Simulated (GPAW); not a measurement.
**Magnetic state of Fe2 W2 Fe2 001 from several starts**

Aim: find out whether Fe2 W2 Fe2 001 carries moments, and which collinear order costs least.

Program: GPAW 26.7.0. Level of theory: PBE; plane waves with GPAW's PAW setups, scalar-relativistic. Results are calculated unless marked as measured.

## (1) The starting structure

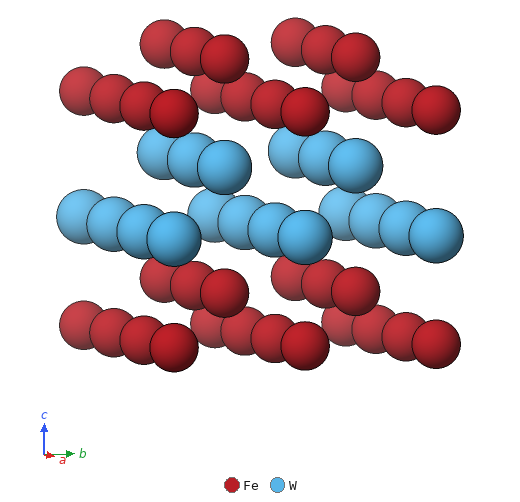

The cell as given, from the side, with the c axis up (iron red, tungsten blue). 3×2×1 cells are drawn. Some periodic images of atoms are drawn too.

The cell holds 6 atoms: 4 Fe and 2 W. Cell: a = 3.165 Å, b = 3.165 Å, c = 18.698 Å, α = 90.0°, β = 90.0°, γ = 90.0°. ideal sites on the substrate's mesh, layer spacings from atomic volumes, unrelaxed, 12 A of vacuum. Vacuum lies along c.

## (2) Run 1 (ferro ++++)

Parallel moments need no larger cell; this start tests for a ferromagnetic state only.

The input, order1.py:

```python
import json
import numpy as np
from ase import Atoms
from ase.parallel import paropen, parprint
from gpaw import GPAW

atoms = Atoms(['Fe', 'Fe', 'W', 'W', 'Fe', 'Fe'],
    cell=[[3.165, 0.0, 0.0],
         [0.0, 3.165, 0.0],
         [0.0, 0.0, 18.698462]],
    scaled_positions=[[0.0, 0.0, 0.320882],
         [0.5, 0.5, 0.38388],
         [0.0, 0.0, 0.45769],
         [0.5, 0.5, 0.54231],
         [0.0, 0.0, 0.61612],
         [0.5, 0.5, 0.679118]],
    pbc=True,
    magmoms=[2.6, 2.6, 0.0, 0.0, 2.6, 2.6])
atoms.calc = GPAW(mode={'name': 'pw', 'ecut': 450},
    xc='PBE',
    kpts={'size': (20, 20, 1), 'gamma': True},
    occupations={'name': 'fermi-dirac', 'width': 0.05},
    convergence={'density': 1e-05, 'energy': 1e-05},
    maxiter=200,
    mixer={'name': 'pulay', 'beta': 0.03, 'nmaxold': 8, 'weight': 100},
    symmetry={'tolerance': 1e-4},
    txt='order1.txt')
e = atoms.get_potential_energy(force_consistent=True)
res = {'free_energy': e, 'energy_sigma0': atoms.get_potential_energy(), 'fermi_energy': atoms.calc.get_fermi_level()}
res['moments'] = atoms.get_magnetic_moments().tolist()
res['total'] = atoms.get_magnetic_moment()
parprint('site moments (muB):', np.round(res['moments'], 3))
parprint(f"total moment: {res['total']:.3f} muB")
parprint(f'free energy: {e:.6f} eV')
atoms.calc.write('order1.gpw')
with paropen('results.json', 'w') as f:
    json.dump(res, f)
```

Started as:

```console
$ OMP_NUM_THREADS=1 mpirun -n 4 gpaw python order1.py > order1.log
```

Numbers of over 12 decimals in the logs are rounded to 6 here.

The log of the run:

```text
site moments (muB): [ 2.787  1.82  -0.212 -0.212  1.82   2.787]
total moment: 8.809 muB
free energy: -55.239551 eV

--- order1.txt ---
Input parameters:
  mode=PW(ecut=450),
  convergence={'density': 1e-05, 'energy': 1e-05},
  kpts=MonkhorstPack(size=(20, 20, 1), gamma=True),
  maxiter=200,
  mixer=Pulay(name='pulay', nmaxold=8, beta=0.03, weight=100, sigma=0.015, g_ss=None),
  occupations=Occupations(name='fermi-dirac', width=0.05),
  symmetry=Symmetry(tolerance=0.0001),
  xc=XC(name='PBE')

Diagonalizing LCAO Hamiltonian
Converting LCAO to pw mode
   .-------.
  /|       |
 * |       |
 | |       |
 | |       |
 | |       |
 | |       |
 | |       |
 | |  Fe   |
 | |       |
 | |       |
 Fe|       |
 | |  W    |
 | |       |
 W |       |
 | |  Fe   |
 | |       |
 | |       |
 Fe|       |
 | |       |
 | |       |
 | |       |
 | |       |
 | .-------.
 |/       /
 *-------*

Atoms  # Å, Bohr magnetons
|   | symbol |        x |        y |         z |    initial magnetic moments |
|---|--------|----------|----------|-----------|-----------------------------|
| 0 |     Fe | 0.000000 | 0.000000 |  6.000000 | ( 0.0000,  0.0000,  2.6000) |
| 1 |     Fe | 1.582500 | 1.582500 |  7.177966 | ( 0.0000,  0.0000,  2.6000) |
| 2 |      W | 0.000000 | 0.000000 |  8.558099 | ( 0.0000,  0.0000,  0.0000) |
| 3 |      W | 1.582500 | 1.582500 | 10.140363 | ( 0.0000,  0.0000,  0.0000) |
| 4 |     Fe | 0.000000 | 0.000000 | 11.520496 | ( 0.0000,  0.0000,  2.6000) |
| 5 |     Fe | 1.582500 | 1.582500 | 12.698462 | ( 0.0000,  0.0000,  2.6000) |

Unit cell  # Å
| periodic |        x |        y |         z |   lengths |    angles |
|----------|----------|----------|-----------|-----------|-----------|
|      yes | 3.165000 | 0.000000 |  0.000000 |  3.165000 | 90.000000 |
|      yes | 0.000000 | 3.165000 |  0.000000 |  3.165000 | 90.000000 |
|      yes | 0.000000 | 0.000000 | 18.698462 | 18.698462 | 90.000000 |

Number of symmetries: 8

BZ-sampling:
  Number of BZ points: 400
  Number of IBZ points: 66

  Monkhorst-Pack size: [20, 20, 1]
  Monkhorst-Pack shift: [0.025, 0.025, 0.0]

K-points  # in reciprocal-cell coordinates
|     |                                coordinates |     weight |
|-----|--------------------------------------------|------------|
|   0 | ( -0.00000000,  -0.00000000,   0.00000000) | 0.00250000 |
|   1 | (  0.05000000,  -0.00000000,   0.00000000) | 0.01000000 |
|   2 | (  0.05000000,   0.05000000,   0.00000000) | 0.01000000 |
|   3 | (  0.10000000,  -0.00000000,   0.00000000) | 0.01000000 |
|   4 | (  0.10000000,   0.05000000,   0.00000000) | 0.02000000 |
|   5 | (  0.10000000,   0.10000000,   0.00000000) | 0.01000000 |
|   6 | (  0.15000000,  -0.00000000,   0.00000000) | 0.01000000 |
|   7 | (  0.15000000,   0.05000000,   0.00000000) | 0.02000000 |
|   8 | (  0.15000000,   0.10000000,   0.00000000) | 0.02000000 |
|   9 | (  0.15000000,   0.15000000,   0.00000000) | 0.01000000 |
| ... |                                            |            |
|  65 | (  0.50000000,   0.50000000,   0.00000000) | 0.00250000 |

Plane wave coefficients: 4121
Cutoff: 450.000000 eV

Spin-components: 2 (collinear spins)
Bands:           47
Projectors:      36
Spin-degeneracy: 1
Datatype:        complex128

Parallelization:
  kpt:    4
  domain: 1
  band:   1

Density:
  Valence electrons: 60.0
  Components: 2
  Grid points: [16 16 96]
  Charge: 0.0  # |e|

Potential:
  Grid points: [16 16 96]

species:
  Fe:
    name:    Iron
    Z:       26.0
    valence: 8
    core:    18
    charge:  0.0  # [|e|]
    compensation charges:
      type: gauss
      rc: 0.33  # [Å]
      lmax: 2
    cutoffs:
      filter: 2.06  # [Å]
      core: 2.67  # [Å]
    projectors
    | kind |    occ | energy [eV] | rcut [Å] |
    |------|--------|-------------|----------|
    |   4s |  2.000 |      -5.291 |    1.164 |
    |   4p |  0.000 |      -1.326 |    1.058 |
    |   3d |  6.000 |      -7.505 |    1.058 |
    |    s |        |      21.920 |    1.164 |
    |    p |        |      25.885 |    1.058 |
    |    d |        |      19.706 |    1.058 |

    Using partial waves for Fe as LCAO basis

  W:
    name:    Tungsten
    Z:       74.0
    valence: 14
    core:    60
    charge:  0.0  # [|e|]
    compensation charges:
      type: gauss
      rc: 0.40  # [Å]
      lmax: 2
    cutoffs:
      filter: 2.36  # [Å]
      core: 3.02  # [Å]
    projectors
    | kind |    occ | energy [eV] | rcut [Å] |
    |------|--------|-------------|----------|
    |   5s |  2.000 |     -78.830 |    1.344 |
    |   6s |  2.000 |      -5.697 |    1.344 |
    |   5p |  6.000 |     -43.233 |    1.355 |
    |   6p |  0.000 |      -1.367 |    1.355 |
    |   5d |  4.000 |      -4.494 |    1.228 |
    |    d |        |      22.717 |    1.228 |

    Using partial waves for W as LCAO basis

Reference energy: -1016021.161710  # eV

eigensolver:
  PPCG
  Converge bands: occupied
  niter=2

density mixing:
  Pulay-Mixer
  Linear mixing parameters: 0.03
  Old densities: 8
  Fourier metric: weight=100, sigma=0.015

occupation numbers:
  Fermi-Dirac:
    width: 0.0500  # eV

poisson solver:
  ecut: 3600.000000  # eV

xc functional:
  name: PBE with 2 nearest neighbor stencil

convergence criteria:
- Maximum integral of absolute [dens]ity change: 1e-05 electrons / valence electron
- Maximum [total energy] change in last 3 cyles: 1e-05 eV / valence electron
- Maximum integral of absolute [eigenst]ate change: 4e-08 eV^2 / valence electron
maximum number of iterations: 200

SCF iterations
|iter     |      energy | eigst |  dens |  magmom |
|---------|-------------|-------|-------|---------|
|iter:   1|       0s |  -57.168031 | +0.24 |       | +10.4158|
|iter:   2|      10s |  -56.595850 | -1.39 | -0.86 | +10.3591|
|iter:   3|      21s |  -56.020034 | -2.02 | -0.95 | +10.2953|
|iter:   4|      30s |  -55.704019 | -2.37 | -1.01 | +10.2425|
|iter:   5|      39s |  -54.985536 | -0.94 | -1.04 |  +9.9226|
|iter:   6|      49s |  -55.022373 | -2.09 | -1.22 |  +9.9185|
|iter:   7|      60s |  -54.998448 | -3.16 | -1.21 |  +9.9001|
|iter:   8|      72s |  -55.063852 | -2.13 | -1.23 |  +9.7455|
|iter:   9|      83s |  -55.043557 | -1.75 | -1.32 |  +9.6295|
|iter:  10|      94s |  -55.023879 | -2.26 | -1.41 |  +9.6209|
[... 39 iterations left out ...]
|iter:  50|     490s |  -55.209002c| -7.68c| -3.81 |  +8.8115|
|iter:  51|     503s |  -55.209001c| -7.22 | -3.86 |  +8.8098|
|iter:  52|     516s |  -55.208999c| -7.33 | -4.01 |  +8.8092|
|iter:  53|     522s |  -55.208999c| -7.89c| -4.14 |  +8.8090|
|iter:  54|     526s |  -55.208998c| -8.03c| -4.15 |  +8.8086|
|iter:  55|     536s |  -55.208992c| -7.25 | -4.21 |  +8.8092|
|iter:  56|     541s |  -55.208992c| -8.42c| -4.71 |  +8.8092|
|iter:  57|     547s |  -55.208991c| -8.27c| -4.72 |  +8.8092|
|iter:  58|     553s |  -55.208990c| -7.95c| -4.85 |  +8.8090|
|iter:  59|     559s |  -55.208990c| -8.24c| -5.03c|  +8.8090|

Converged in 59 steps
Energy contributions relative to reference atoms: (reference = -1016021.161710)

Energy contributions:
  Kinetic:          32.759957
  Coulomb:         -33.048002
  Zero:              0.497880
  External:          0.000000
  Xc:              -55.388263
  Entropy:          -0.061123
  Spinorbit:         0.000000
  ----------------------------
  Free energy:     -55.239551
  Extrapolated:    -55.208990

dipole moment: (-27.258201, -27.258201, -0.000331)  # |e|*Ang

Total magnetic moment: (0.000000, 0.000000, 8.808954)

Local magnetic moments
|        x |        y |         z |
|----------|----------|-----------|
| 0.000000 | 0.000000 |  2.786914 |  # Fe   0
| 0.000000 | 0.000000 |  1.820008 |  # Fe   1
| 0.000000 | 0.000000 | -0.212125 |  # W    2
| 0.000000 | 0.000000 | -0.212125 |  # W    3
| 0.000000 | 0.000000 |  1.820009 |  # Fe   4
| 0.000000 | 0.000000 |  2.786914 |  # Fe   5

Fermi level: 2.887
Eigenvalues  # (at kpt = [-0.000, -0.000, 0.000])
| band index |      eig [eV] | occ [0-1] |      eig [eV] | occ [0-1] |
|------------|---------------|-----------|---------------|-----------|
|          0 |       -70.949 |     1.000 |       -71.046 |     1.000 |
|        ... |               |           |               |           |
|         23 |         0.624 |     1.000 |         2.486 |     1.000 |
|         24 |         0.963 |     1.000 |         2.486 |     1.000 |
|         25 |         0.999 |     1.000 |         2.755 |     0.933 |
|         26 |         1.040 |     1.000 |         2.890 |     0.481 |
|         27 |         1.040 |     1.000 |         2.952 |     0.212 |
|         28 |         1.165 |     1.000 |         2.952 |     0.212 |
|         29 |         1.165 |     1.000 |         2.979 |     0.137 |
|         30 |         1.408 |     1.000 |         3.322 |     0.000 |
|         31 |         1.786 |     1.000 |         3.827 |     0.000 |
|         32 |         1.964 |     1.000 |         3.827 |     0.000 |
|         33 |         2.512 |     0.999 |         3.983 |     0.000 |
|         34 |         2.512 |     0.999 |         4.026 |     0.000 |
|         35 |         3.484 |     0.000 |         4.506 |     0.000 |
|         36 |         3.525 |     0.000 |         4.603 |     0.000 |
|         37 |         3.657 |     0.000 |         4.661 |     0.000 |
|        ... |               |           |               |           |
|         46 |         9.771 |     0.000 |        10.008 |     0.000 |

No gap
No difference between direct/indirect transitions
```

Run time: 9.6 min. Hardware: 4 MPI ranks of AMD EPYC 7R32 (Zen 2), shared host; peak memory 1.3 GiB.

Spin moment in the augmentation sphere by atom:

```tsv
atom	spin moment in the augmentation sphere (μB)
Fe1	2.79
Fe2	1.82
W3	-0.21
W4	-0.21
Fe5	1.82
Fe6	2.79
```

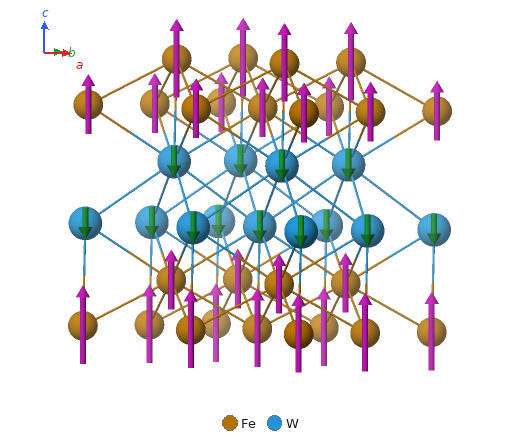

Spin moment in the augmentation sphere as arrows, the longest 2.79 μB. Up and down stand for the sign. Arrows give size and sign along the axis of quantisation, drawn up and down the page. Each arrow also spans its atom, so small moments look longer than they are. The two directions have two colours. 2×2×1 cells are drawn. Some periodic images of atoms are drawn too.

Numbers from this step:

* magnetization: 8.809 μB
* final state: ferromagnetic

After 59 cycles the largest moment stands at 2.79 μB.

(Continued in part 2 of 2.)

[Logs and program files are shortened in this print: banners, set-up blocks, solver, clock and traceback lines can be left out without a mark of their own.]

[Logs are printed without paths, hosts, clocks, repeated set-up lines and the standing remarks that a program may print on its own settings, such as how far it seeks lower states.]

[Hosts, paths, dates, database ids (printed as entryN), source tags and the programs' standing remarks are cut or masked in the printed files.]

[Where a cell is said to come from a database of computed structures, the database is the Materials Project.]
